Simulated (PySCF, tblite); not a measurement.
# C₆H₆NSe radical: geometry, infrared bands and EPR parameters

Aim: predict the infrared bands and EPR parameters of C₆H₆NSe radical (`[H]/[C]=C/[C@@H]1C[Se][C@H]1C#N`).

Computed with tblite 0.8.0 and PySCF 2.14.0, with density-fitted response routines of our own, on a single molecule in the gas phase. Atoms are numbered from 0 throughout.

## Step 1: The molecule as given

14 atoms, charge 0, multiplicity 2; geometry from: force field or distance geometry start.

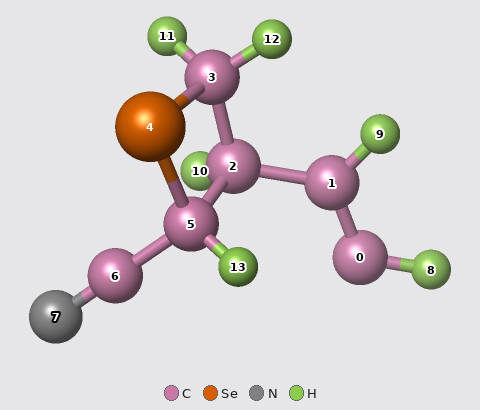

The starting geometry (carbon pink, selenium orange, nitrogen grey, hydrogen green), atoms numbered; sticks join atoms by distance.

## Step 2: Optimising the geometry with GFN2-xTB

The job: settings as JSON, then the geometry in Å.

```
{"job": {"kind": "relax", "xc": "GFN2-xTB", "basis": "xTB"}, "charge": 0, "multiplicity": 2}
C     -1.718900     1.500200     0.758400
C     -1.425900     0.273700     0.349100
C     -0.135600     0.009700    -0.399800
C      0.041200    -1.446600    -0.800800
Se     1.692300    -1.721800     0.209600
C      1.095200     0.108700     0.484300
C      2.093400     1.063700    -0.033200
N      2.880800     1.815200    -0.432000
H     -2.644600     1.691300     1.299500
H     -2.119000    -0.540500     0.575100
H     -0.093700     0.661600    -1.308200
H      0.209500    -1.577900    -1.881500
H     -0.758900    -2.133100    -0.410500
H      0.883600     0.295300     1.557800
```

The run is started by

```
$ OMP_NUM_THREADS=1 python probes_run.py task.json out
```

This one command runs all jobs of the session in turn.

The log of the run:

```text
step      E/eV     max force
  0    -592.96650    2.376
  1    -593.11114    4.104
  2    -593.11744    4.327
  3    -593.21767    1.354
  4    -593.24225    0.655
  5    -593.26142    0.468
  6    -593.28978    0.351
  7    -593.29736    0.307
  8    -593.30682    0.171
  9    -593.31020    0.147
 10    -593.31300    0.158
 11    -593.31490    0.117
 12    -593.31640    0.099
 13    -593.31742    0.088
 14    -593.31839    0.105
 15    -593.31938    0.102
 16    -593.32017    0.069
 17    -593.32061    0.052
 18    -593.32089    0.037
 19    -593.32115    0.042
 20    -593.32145    0.046
 21    -593.32181    0.055
 22    -593.32215    0.057
 23    -593.32248    0.044
 24    -593.32282    0.049
 25    -593.32325    0.051
 26    -593.32378    0.082
 27    -593.32430    0.089
 28    -593.32471    0.060
 29    -593.32497    0.038
 30    -593.32517    0.032
 31    -593.32534    0.044
 32    -593.32550    0.041
 33    -593.32563    0.030
 34    -593.32573    0.026
 35    -593.32583    0.027
 36    -593.32594    0.038
 37    -593.32610    0.043
 38    -593.32632    0.046
 39    -593.32663    0.050
 40    -593.32698    0.053
 41    -593.32739    0.058
 42    -593.32792    0.080
 43    -593.32873    0.092
 44    -593.32991    0.110
 45    -593.33138    0.128
 46    -593.33290    0.130
 47    -593.33418    0.128
 48    -593.33226    0.379
 49    -593.33608    0.101
 50    -593.33702    0.074
 51    -593.33760    0.502
 52    -593.34154    0.103
 53    -593.34342    0.098
 54    -593.34073    0.726
 55    -593.34780    0.162
 56    -593.35049    0.153
 57    -593.35366    0.802
 58    -593.36132    0.106
 59    -593.36581    0.122
 60    -593.36916    0.596
 61    -593.37512    0.111
 62    -593.37733    0.151
 63    -593.37786    0.555
 64    -593.38338    0.184
 65    -593.38537    0.183
 66    -593.38904    0.114
 67    -593.38968    0.116
 68    -593.39058    0.047
 69    -593.39109    0.076
 70    -593.39165    0.075
 71    -593.39216    0.091
 72    -593.39262    0.076
 73    -593.39305    0.085
 74    -593.39354    0.061
 75    -593.39404    0.072
 76    -593.39446    0.075
 77    -593.39474    0.049
 78    -593.39502    0.040
 79    -593.39526    0.053
 80    -593.39536    0.044
 81    -593.39547    0.044
 82    -593.39555    0.028
 83    -593.39563    0.024
 84    -593.39568    0.020
 85    -593.39571    0.016
 86    -593.39575    0.014
 87    -593.39579    0.017
 88    -593.39584    0.023
 89    -593.39587    0.020
 90    -593.39590    0.014
 91    -593.39593    0.016
 92    -593.39596    0.020
 93    -593.39601    0.022
 94    -593.39607    0.019
 95    -593.39611    0.018
 96    -593.39615    0.017
 97    -593.39617    0.014
 98    -593.39620    0.014
 99    -593.39623    0.016
100    -593.39627    0.018
101    -593.39630    0.020
102    -593.39634    0.020
103    -593.39640    0.017
104    -593.39647    0.024
105    -593.39655    0.022
106    -593.39660    0.018
107    -593.39662    0.035
108    -593.39665    0.014
109    -593.39668    0.022
110    -593.39671    0.026
111    -593.39672    0.018
112    -593.39674    0.012
113    -593.39676    0.019
114    -593.39679    0.026
115    -593.39682    0.027
116    -593.39685    0.018
117    -593.39688    0.019
118    -593.39692    0.034
119    -593.39696    0.037
120    -593.39700    0.021
121    -593.39702    0.009
```

The steps of the relaxation: (not every step is listed)

| step | energy from step 0 (eV) | largest force (eV/Å) |
| --- | --- | --- |
| 0 | 0.0000 | 2.3764 |
| 1 | -0.1446 | 4.1042 |
| 2 | -0.1509 | 4.3267 |
| 3 | -0.2512 | 1.3543 |
| 4 | -0.2758 | 0.6546 |
| 5 | -0.2949 | 0.4676 |
| 6 | -0.3233 | 0.3509 |
| 7 | -0.3309 | 0.3070 |
| 8 | -0.3403 | 0.1709 |
| 18 | -0.3544 | 0.0370 |
| 28 | -0.3582 | 0.0603 |
| 38 | -0.3598 | 0.0460 |
| 48 | -0.3658 | 0.3787 |
| 58 | -0.3948 | 0.1058 |
| 68 | -0.4241 | 0.0469 |
| 78 | -0.4285 | 0.0398 |
| 88 | -0.4293 | 0.0229 |
| 98 | -0.4297 | 0.0141 |
| 108 | -0.4302 | 0.0144 |
| 116 | -0.4303 | 0.0179 |
| 117 | -0.4304 | 0.0191 |
| 118 | -0.4304 | 0.0339 |
| 119 | -0.4305 | 0.0372 |
| 120 | -0.4305 | 0.0212 |
| 121 | -0.4305 | 0.0092 |

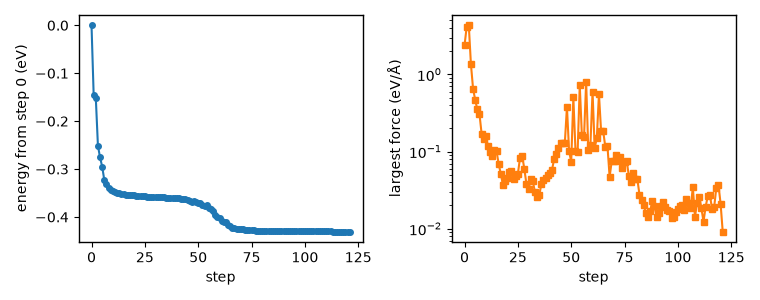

Energy and force, step by step.

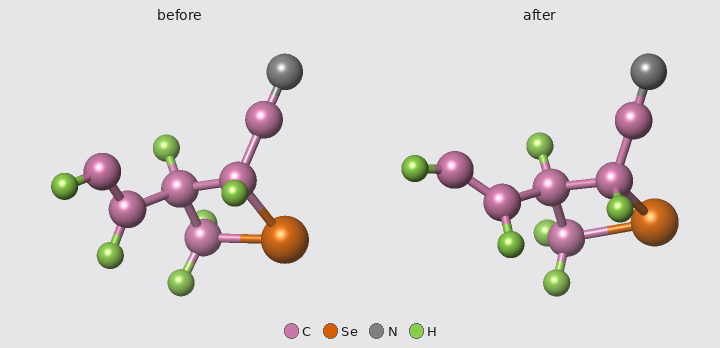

The geometry before (left) and after (right).

Close pairs (by a distance rule), those that changed most:

| bond | before (Å) | after (Å) | change (Å) |
| --- | --- | --- | --- |
| Se4–C5 | 1.945 | 2.022 | +0.077 |
| C5–C6 | 1.475 | 1.423 | -0.052 |
| C0–C1 | 1.326 | 1.291 | -0.035 |
| C3–H12 | 1.124 | 1.091 | -0.034 |
| C3–Se4 | 1.955 | 1.988 | +0.033 |
| C0–H8 | 1.089 | 1.062 | -0.027 |
| C2–H10 | 1.119 | 1.093 | -0.026 |
| C2–C5 | 1.519 | 1.544 | +0.026 |

The final coordinates are the input of the step that follows.

## Step 3: Infrared spectrum with GFN2-xTB

The job: settings as JSON, then the geometry in Å.

```
{"job": {"kind": "ir", "xc": "GFN2-xTB", "basis": "xTB"}, "charge": 0, "multiplicity": 2}
C     -2.046825     1.399154     0.223911
C     -1.285043     0.387909     0.475324
C     -0.100164    -0.010617    -0.359763
C     -0.105389    -1.469468    -0.828110
Se     1.847877    -1.694032    -0.535958
C      1.229138    -0.027177     0.426227
C      2.061820     1.115908     0.264653
N      2.724286     2.035829     0.105663
H     -2.901719     1.904517     0.600986
H     -1.440417    -0.272793     1.339854
H     -0.010682     0.664634    -1.214120
H     -0.418414    -1.632671    -1.856854
H     -0.656419    -2.131740    -0.159449
H      1.101273    -0.269924     1.485514
```

The log of the run:

```text
mode    cm-1     km/mol
  1      55.0      1.18
  2      58.7      1.04
  3     118.1      4.18
  4     162.0      4.58
  5     276.8      2.71
  6     290.8      3.31
  7     324.8      3.86
  8     413.9      1.04
  9     479.0      2.51
 10     514.9      2.09
 11     604.4      7.98
 12     633.5     19.82
 13     662.1     14.25
 14     704.0     30.91
 15     744.6      5.02
 16     807.8      3.19
 17     928.4      0.76
 18    1011.2      2.43
 19    1021.8      8.55
 20    1065.7      8.73
 21    1077.4      0.81
 22    1094.4      6.40
 23    1142.3      6.04
 24    1157.8     19.87
 25    1216.9      5.26
 26    1272.6      2.51
 27    1292.1      3.01
 28    1432.3      3.56
 29    1726.4      5.85
 30    2381.4    192.96
 31    2785.2     22.30
 32    2917.2      6.34
 33    2965.9      2.17
 34    2974.4     26.14
 35    3005.0     16.35
 36    3223.2      7.91
```

The strongest bands and the atoms that carry them (share of the mass-weighted mode):

| cm⁻¹ | km/mol | atoms |
| --- | --- | --- |
| 634 | 19.8 | C5 33 %, H8 25 % |
| 662 | 14.2 | H8 31 %, C3 16 %, C5 16 %, C0 12 % |
| 704 | 30.9 | H8 72 % |
| 1158 | 19.9 | H9 25 %, H13 22 %, H10 19 %, C5 17 % |
| 2381 | 193.0 | C6 60 %, N7 39 % |
| 2785 | 22.3 | H9 94 % |
| 2974 | 26.1 | H10 61 %, H12 30 % |
| 3005 | 16.4 | H11 91 % |

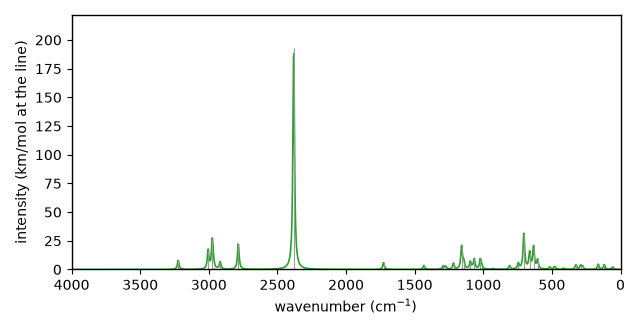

The infrared spectrum from these modes, unscaled. Lines are broadened to a width of 14 cm⁻¹ (Lorentzian).

## Step 4: g tensor and hyperfine couplings: B3LYP/def2-TZVP-core+pcH-1

Same as in step 3 but for these lines:

```diff
@@ -1,2 +1,2 @@
-{"job": {"kind": "ir", "xc": "GFN2-xTB", "basis": "xTB"}, "charge": 0, "multiplicity": 2}
+{"job": {"kind": "epr", "basis": "pcH-1"}, "charge": 0, "multiplicity": 2}
 C     -2.046825     1.399154     0.223911
```

With the program's defaults for keys left out, this is: UKS B3LYP, def2-TZVP-core on Se, pcH-1 on C H N, non-relativistic, mean-field spin-orbit, GIAO.

The log of the run:

```text
UKS, coarse grid
  cycle   1  E = -2688.38475676  |g| = 1.48e+00
  cycle   2  E = -2688.19740889  |g| = 9.25e-01
  cycle   3  E = -2688.10669620  |g| = 9.51e-01
  cycle   4  E = -2688.47080174  |g| = 1.74e-01
  cycle   5  E = -2688.47771121  |g| = 6.07e-02
  cycle   6  E = -2688.47914077  |g| = 2.40e-02
  cycle   7  E = -2688.47945706  |g| = 5.12e-03
  cycle   8  E = -2688.47947367  |g| = 2.21e-03
  cycle   9  E = -2688.47948239  |g| = 1.29e-03
  cycle  10  E = -2688.47948522  |g| = 7.38e-04
UKS, final grid
  cycle   1  E = -2688.47950686  |g| = 1.11e-03
  cycle   2  E = -2688.47950510  |g| = 2.40e-03
  cycle   3  E = -2688.47950759  |g| = 3.78e-04
  cycle   4  E = -2688.47950767  |g| = 1.43e-04
  cycle   5  E = -2688.47950773  |g| = 1.26e-04
  cycle   6  E = -2688.47950775  |g| = 3.21e-05
  cycle   7  E = -2688.47950775  |g| = 1.35e-05
E = -2688.47950775 Eh   <S^2> = 0.7591 (exact 0.7500)
g shifts (ppm)      1          2          3
  rmc          -143       -143       -143
  gc             15         22         13
  oz_so       -3086       -342       1091
  total       -3214       -463        961
hyperfine (MHz)  atom isotope    a_iso     a_fc   dipolar eigenvalues
    0   13C     294.72     294.92    -82.85    -60.79    143.64
    1   13C     -13.65     -13.66    -18.71      2.21     16.50
    2   13C      61.75      61.77     -5.34     -4.97     10.32
    3   13C      -6.86      -6.90     -0.69     -0.33      1.02
    4  77Se      -1.64      -1.21     -4.56     -1.67      6.23
    5   13C      -8.27      -8.31     -0.66     -0.34      1.00
    6   13C      -0.11      -0.11     -0.28     -0.25      0.53
    7   14N       0.03       0.03     -0.12     -0.10      0.22
    8    1H      33.30      33.33    -33.01     -7.11     40.11
    9    1H     171.65     171.64     -5.04     -1.75      6.79
   10    1H      -4.53      -4.52     -6.56     -2.23      8.79
   11    1H       0.08       0.08     -1.23     -1.05      2.28
   12    1H      -0.21      -0.21     -1.46     -0.89      2.35
   13    1H      -0.21      -0.21     -1.44     -0.93      2.36
```

It took 4 min on 1 thread of Arm Neoverse V2, shared host; peak memory 1.3 GiB.

Principal g values 1.99911, 2.00186, 2.00328; g(iso) = 2.00141, against 2.00232 for a free electron.

Hyperfine couplings, nucleus by nucleus at this fixed geometry (no averaging over rotations):

| nuclei | isotope | a(iso) (MHz) | a(iso) (G, at g = 2.0023) | largest dipolar term (MHz) |
| --- | --- | --- | --- | --- |
| C0 | 13C | 294.7 | 105.2 | 143.6 |
| H9 | 1H | 171.6 | 61.2 | 6.8 |
| C2 | 13C | 61.7 | 22.0 | 10.3 |
| H8 | 1H | 33.3 | 11.9 | 40.1 |
| C1 | 13C | -13.6 | -4.9 | -18.7 |
| C5 | 13C | -8.3 | -2.9 | 1.0 |
| C3 | 13C | -6.9 | -2.4 | 1.0 |
| H10 | 1H | -4.5 | -1.6 | 8.8 |
| Se4 | 77Se | -1.6 | -0.6 | 6.2 |
| H13 | 1H | -0.2 | -0.1 | 2.4 |
| H12 | 1H | -0.2 | -0.1 | 2.3 |
| C6 | 13C | -0.1 | 0.0 | 0.5 |
| H11 | 1H | 0.1 | 0.0 | 2.3 |
| N7 | 14N | 0.0 | 0.0 | 0.2 |

Mulliken spin populations:

C0 1.04; C1 -0.18; C2 0.04; C3 0.00; Se4 0.00; C5 0.00; C6 0.00; N7 0.00; H8 0.00; H9 0.09; H10 0.00; H11 0.00; H12 0.00; H13 0.00

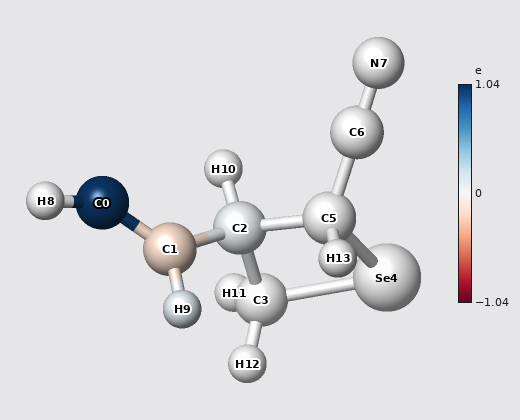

Mulliken spin populations, as colours on the atoms.

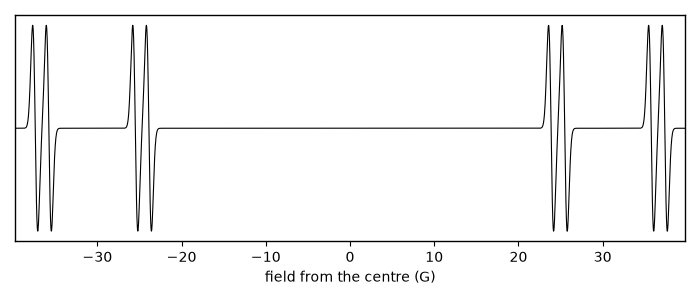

First-order isotropic spectrum (first derivative, main isotopes with spin only, couplings over 0.8 MHz, Gaussian width 0.3 G; couplings of the frozen geometry, rotation of groups not averaged beyond the rows shown).

Orbitals, density, ELF and potential are computed afterwards from the orbital file.

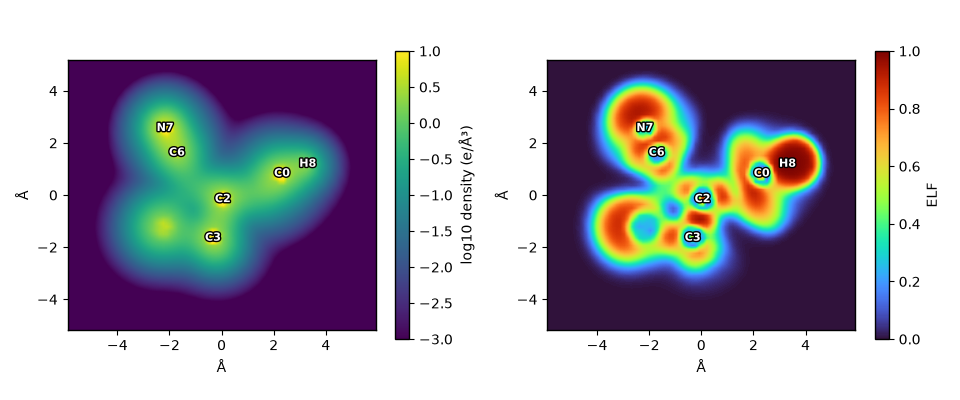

Density (left) and ELF (right) in a plane through or near 6 of the atoms.

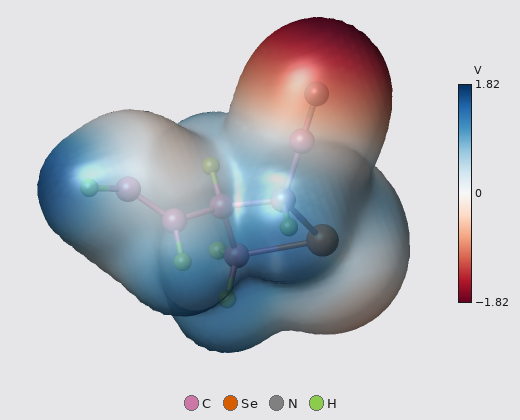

The potential that a unit positive charge feels on the 0.002 e/bohr³ surface, from -1.82 V near N7 to 1.48 V near H13.

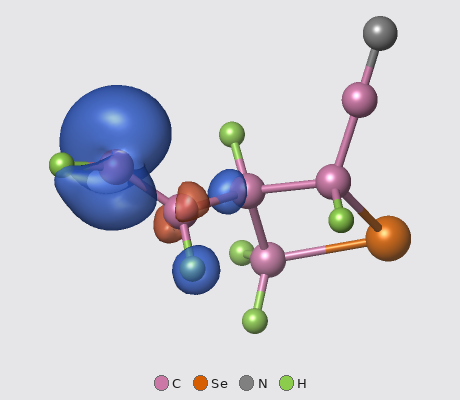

Spin density at ±0.05 e/Å³ (alpha excess blue, beta excess red).

## Step 5: Summary of results

```
                                                                  quantity                  value
                                 strongest single infrared mode (GFN2-xTB)  2381 cm⁻¹, 193 km/mol
                                              zero-point energy (GFN2-xTB)          60.8 kcal/mol
                                                            g(iso) (B3LYP)                2.00141
                                                                      ⟨S²⟩     0.759 (exact 0.75)
                                                            largest a(iso)   13C on C0, 294.7 MHz
potential on the surface of density 0.002 e/bohr³, 1st and 99th percentile     -1.82 V and 1.48 V
```

Relaxing lowered the energy by 0.431 eV in 121 steps; the close pair that moved most is Se4–C5, from 1.945 to 2.022 Å. All 36 modes are real, so the xTB geometry is a minimum. The strongest single mode, at 2381 cm⁻¹, moves mainly C6 and N7. Unscaled tight-binding wavenumbers are off by several per cent, some by more. Its intensities can rank the bands wrongly. Most of the unpaired spin sits on C0 (1.04 e). The isotropic g lies 0.9 ppt below the free-electron value. The hyperfine terms hold no scalar relativity, which the heavier nuclei need. The conformer search found further structures of the same energy, which may be mirror or relabelled copies of this one.
